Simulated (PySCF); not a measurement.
**C5H12OP2 (SMILES CC(=O)CP(C)CP): density, localisation and related maps**

```xyz
20

C    -2.8732    0.6680    1.2240
C    -1.3875    0.4586    1.0971
O    -0.6168    0.7847    1.9693
C    -0.8877   -0.1752   -0.1814
P     0.7387   -1.0572    0.0713
C     0.7739   -1.9890   -1.5306
C     1.9491    0.2773   -0.3857
P     1.8675    1.8399    0.6406
H    -3.3779   -0.3104    1.2813
H    -3.0934    1.2466    2.1297
H    -3.2723    1.1834    0.3365
H    -0.7895    0.6277   -0.9369
H    -1.6293   -0.8859   -0.5813
H     0.0310   -2.8009   -1.4996
H     0.5729   -1.3519   -2.4076
H     1.7649   -2.4523   -1.6520
H     1.7847    0.5834   -1.4341
H     2.9481   -0.1828   -0.3270
H     2.2498    1.2761    1.8924
H     3.1961    2.2747    0.3239
```

Geometry: PBE0-D3(BJ)/def2-SVP.

The calculation used PBE0/pcSseg-1, SCF density, gas phase, non-relativistic in PySCF 2.14.0.

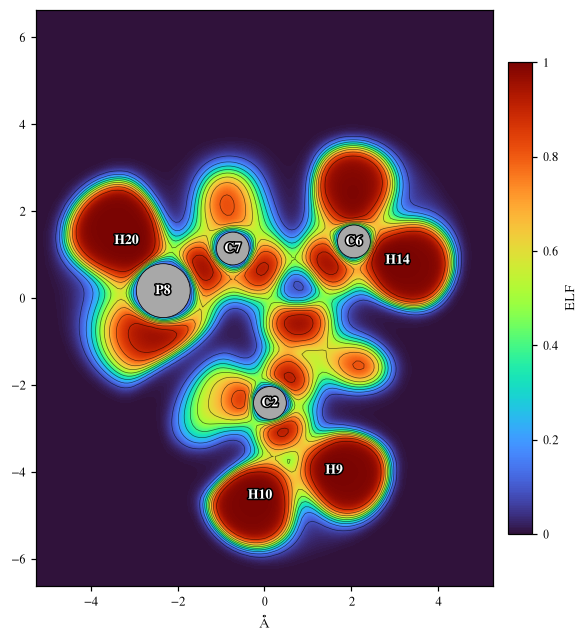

Figure 1. ELF on the plane of atoms C7, P8 and H20. Grey discs cover the atomic cores.

> What do the fields say about this system?

Atoms in the plane: C, P and H. C–P (1.87 Å): the ELF peaks at about 0.95 between the atoms, as expected for localised, covalent bonding. C–H (1.10 Å): the ELF climbs to about 1 towards the hydrogen, as it does in any bond to H; a covalent bond by its length. P–H (1.43 Å): the ELF climbs to about 1 towards the hydrogen. The ELF also peaks beside P8, away from the bonds: lone-pair regions.

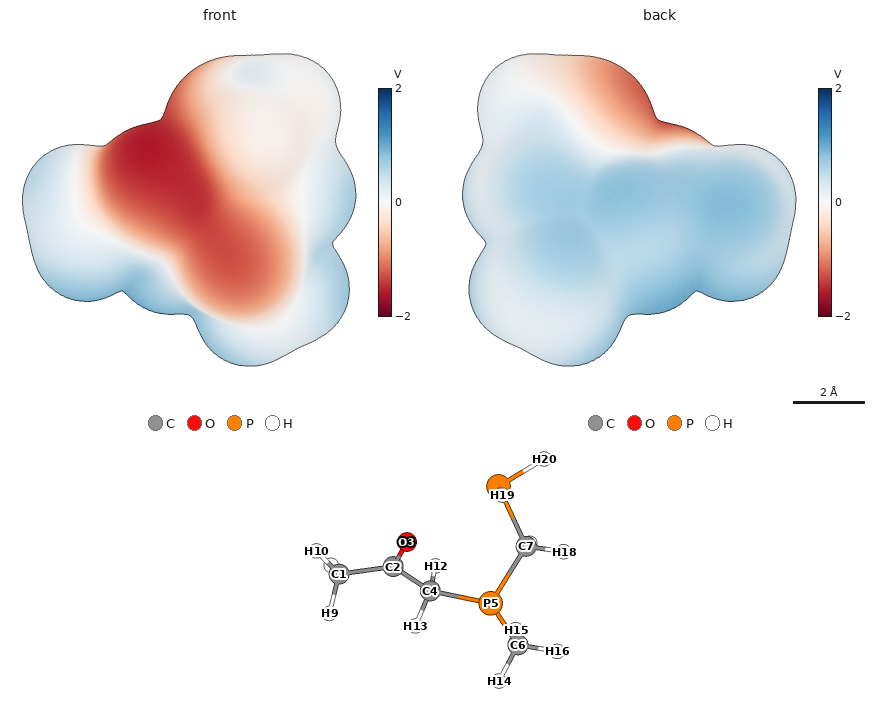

Figure 2. The electrostatic potential painted on the density surface at 0.001 e/bohr³, seen from the front and from behind; red is negative and blue positive. The bare structure is drawn below in the same view.

> Which sites attract a positive test charge, and which a negative one?

A positive charge is drawn to the negative regions and a negative charge to the positive ones. The most negative region (about −1.6 V) lies over O3, the most positive (about +1.0 V) over H13. O3 is a likely acceptor of a hydrogen bond.

> How polar is the molecule by this calculation?

Its dipole moment is 3.48 D.

Timing: a run of the PBE0/pcSseg-1 NMR shielding calculation behind this (20 atoms in its input) took 59 s on one thread of Arm Neoverse V1, with a peak memory of 0.98 GiB. The host was shared with other jobs.
